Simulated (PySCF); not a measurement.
## Electronic structure of C$_{3}$H$_{4}$O (SMILES [CH2]C([CH2])=O) (triplet) in real space

```xyz
8

C     0.9296   -0.1601    0.8380
C     0.0784    0.5037   -0.1037
C    -0.9903   -0.2328   -0.7096
O     0.2664    1.7075   -0.3925
H     1.7328    0.3889    1.2934
H     0.7878   -1.1931    1.0949
H    -1.6314    0.2612   -1.4159
H    -1.1642   -1.2658   -0.4736
```

Geometry: GFN2-xTB.

Level of theory: UKS B3LYP, pcH-1 on C H O, non-relativistic, mean-field spin-orbit, GIAO in PySCF.

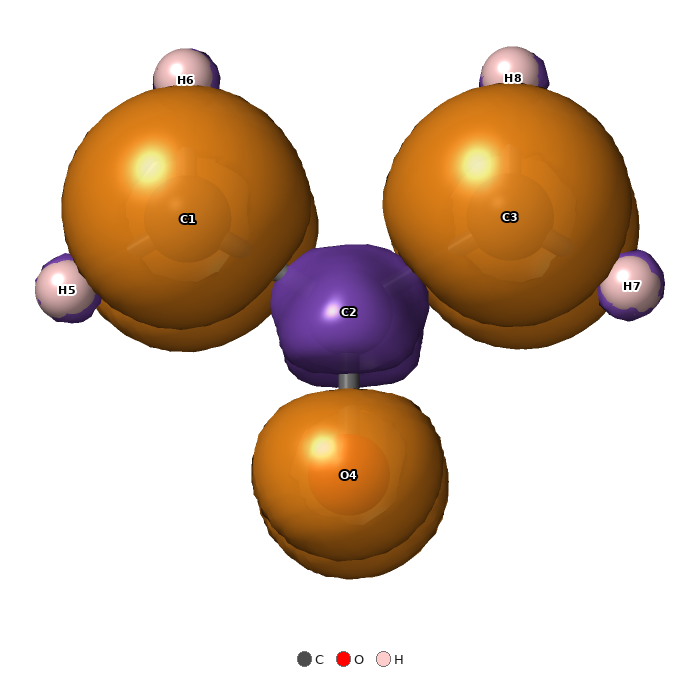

Figure 1. Isosurfaces of the spin density (α minus β) at +0.03 (orange) and −0.03 e/Å³ (purple), seen across its widest extent.

**Where is the unpaired spin?**

The unpaired spin (2 electrons) lies mostly on C1 (about 0.7), C3 (about 0.7), O4 (about 0.5) and C2 (about 0.1), in electrons by Hirshfeld's partition.

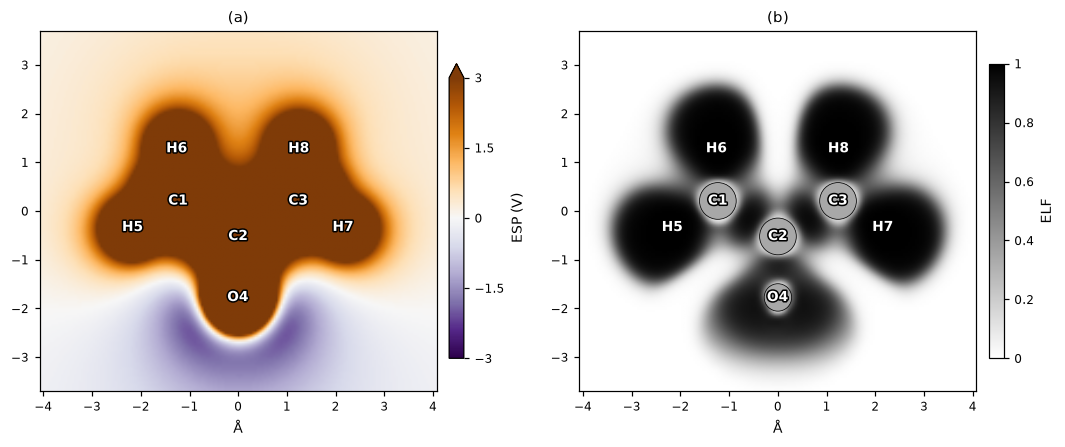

Figure 2. (a) molecular electrostatic potential; (b) ELF on the molecular plane. Grey discs cover the atomic cores in the ELF map.

**What do the fields say about this system?**

- The section cuts through C, O and H sites.
- C–O (1.25 Å): the ELF peaks at about 0.85 between the atoms; a short, strongly polar bond.
- C–C (1.43 Å): the ELF peaks at about 0.95 between the atoms, as expected for a covalent bond.
- C–H (1.07 Å): the ELF climbs to about 1 towards the hydrogen, as it does in any bond to H; a covalent bond by its length.
- The ELF also peaks beside O4, away from the bonds: non-bonding electrons, paired or unpaired.
- In this plane, outside the dense part of the molecule, the potential is most negative (−2.0 V) near O4.

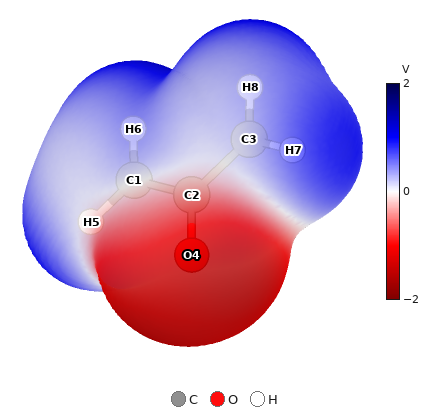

Figure 3. The molecular electrostatic potential painted on the density surface at 0.002 e/bohr³, seen at a tilt; red is negative and blue positive.

**Describe the electrostatic potential map.**

The most negative region (about −1.6 V) lies over O4, the most positive (about +1.4 V) over H6 and H8. O4 is a likely acceptor of a hydrogen bond.

The PySCF run behind this (8 atoms in its input) took 34 s of wall time on one thread of Intel Xeon at 2.5 GHz, with a peak memory of 0.41 GiB. The host was shared with other jobs.
